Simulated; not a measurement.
A series of calculations on CH7B

## 1. Relaxation

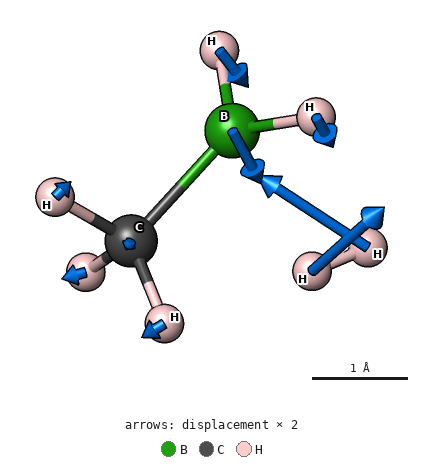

A relaxation of CH₇B. The starting structure is drawn; blue arrows show the displacements, 2 times their true length. The two geometries are superimposed by the best rigid fit.

The picture is a ball-and-stick view, seen at a tilt.

The run was meant to prepare an end point of a later path (reaction) calculation, from a guessed geometry; whether the relaxed structure still is that end point isn't judged here.

Level of theory: RKS PBE0-D4/def2-SVP. (no spin polarisation; force threshold 0.03 eV/Å; at most 50 steps)

**What did the optimiser do to the structure, and how much energy did it gain?**

The atom that moves furthest after the best rigid fit is an H atom (0.71 Å). By element the largest moves are H 0.71 Å, B 0.39 Å, C 0.06 Å. Among the contacts that change: B–H 2.386 → 1.443 Å, B–H 2.041 → 1.445 Å, H–H 0.721 → 0.827 Å, B–C 1.582 → 1.592 Å. New bonds form, among them: B–H (2.04 → 1.45 Å), B–H (2.39 → 1.44 Å). Among the angles between lasting bonds that change: H–B–H 118.5° → 111.1°, B–C–H 103.7° → 107.2°. Over 16 accepted moves (19 points after the start) the energy falls by 0.259 eV. Largest force component: 1.5 eV/Å at the start, 0.014 eV/Å at the end. The line search rejected the trial steps at points 3, 7, 15 of the run, counted from 0.

## 2. Relaxation

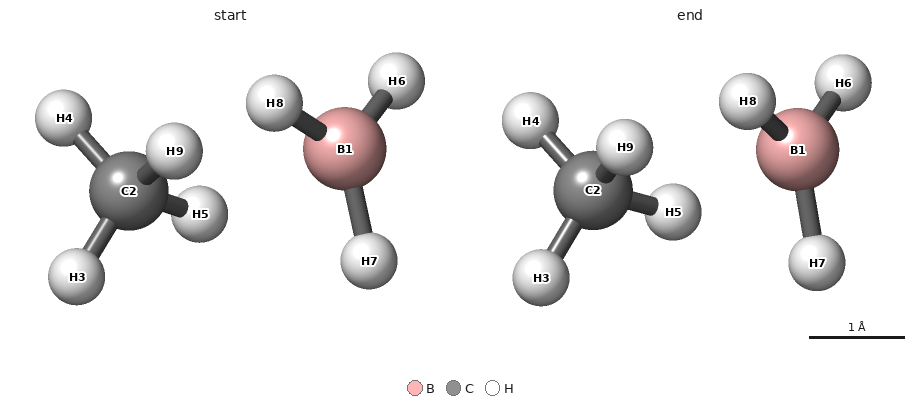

The structure of CH7B before (left) and after (right) a relaxation, at one scale.

A ball-and-stick model, seen at a tilt.

The run was meant to prepare an end point of a later path (reaction) calculation, from a guessed geometry; whether the relaxed structure still is that end point isn't judged here.

Theory: RKS PBE0-D4/def2-SVP.

The input:
```yaml
crystal:
  periodic: [false, false, false]
  atoms:
    - { symbol: B, position_ang: [-0.064051, -0.406537, -0.474797] }
    - { symbol: C, position_ang: [-0.018767, -0.172629, 2.309951] }
    - { symbol: H, position_ang: [-1.018148, -0.234091, 2.758775] }
    - { symbol: H, position_ang: [0.736489, -0.594035, 2.985874] }
    - { symbol: H, position_ang: [0.228418, 0.870656, 2.079924] }
    - { symbol: H, position_ang: [1.011171, 0.11647, -0.640323] }
    - { symbol: H, position_ang: [-1.081729, 0.238509, -0.56007] }
    - { symbol: H, position_ang: [-0.125105, -1.588595, -0.299546] }
    - { symbol: H, position_ang: [-0.018577, -0.801747, 1.393112] }
basis:
  gaussian: { orbitals: def2-SVP }
hamiltonian:
  xc: pbe0
  dispersion: d4
relax:
  f_tol: 0.03
  max_steps: 50
```

Run as
```bash
dft run input.yaml --threads 1 --pin off --max-ram 2048MiB --backend cpu --events-out ev --progress --plain --runs-dir out
```

### What changed between the two?

Over 5 accepted moves (6 points after the start) the energy falls by 0.039 eV. Largest force component: 0.31 eV/Å at the start, 0.027 eV/Å at the end. The line search rejected the trial step at point 5 of the run, counted from 0. H5 moves most after the best rigid fit: 0.20 Å. Largest moves by element: H 0.20 Å, B 0.09 Å, C 0.06 Å. Near-neighbour distances that change, for instance: B1–H8 1.197 → 1.208 Å.

## 3. Path

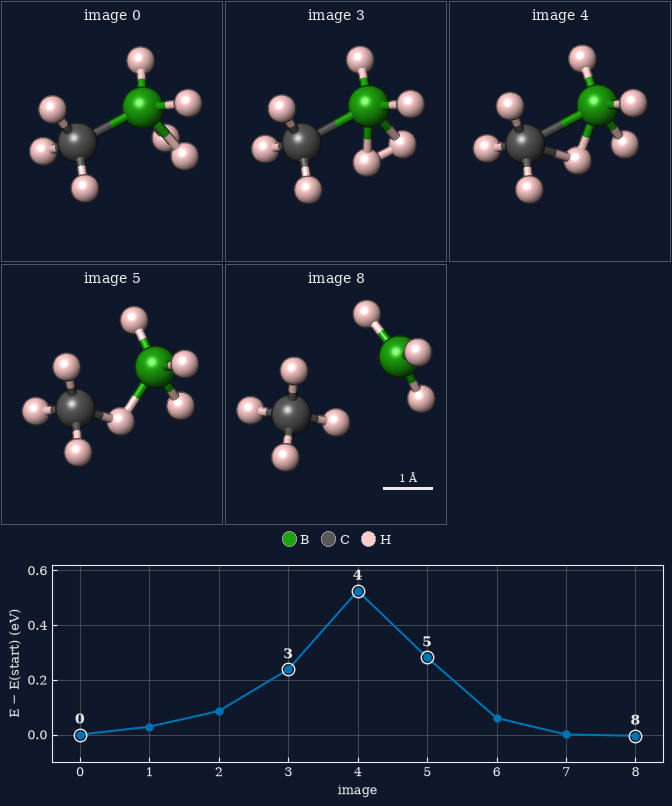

A search for the minimum-energy path of CH$_{7}$B by the nudged elastic band. Images are numbered from 0 (start) to 8 (end). A ball-and-stick model, seen at a tilt.

Theory: RKS PBE0-D4/def2-SVP. Run with 7 movable images; climbing image; force threshold 0.05 eV/Å; iteration limit 60; starting path through a guess of the saddle point.

**What happens along the path, and what is the barrier?**

Breaking: B–C (1.59 → 2.65 Å), B–H (1.45 → 1.89 Å), H–H (0.83 → 2.03 Å). Forming: C–H (2.46 → 1.11 Å). Forward barrier 0.53 eV, backward barrier 0.53 eV, with image 4 at the top; the reaction energy is 0.00 eV. The band converged in 11 iterations. The largest component of the band force went from 6.6 to 0.02 eV/Å. The climbing image converged on the top of the path. Its vibrational analysis gives one imaginary mode (1006i cm⁻¹), as a transition state must have.

Wall time of the runs: PBE0-D4/def2-SVP relaxation (2 runs, 9 atoms), 12 to 32 s each; PBE0-D4/def2-SVP vibrational analysis, 58 s; PBE0-D4/def2-SVP path search (9 atoms), 2 min. They ran on one thread of Arm Neoverse V1. This isn't a like-for-like benchmark. The hosts were shared with other jobs. The program was a development build.
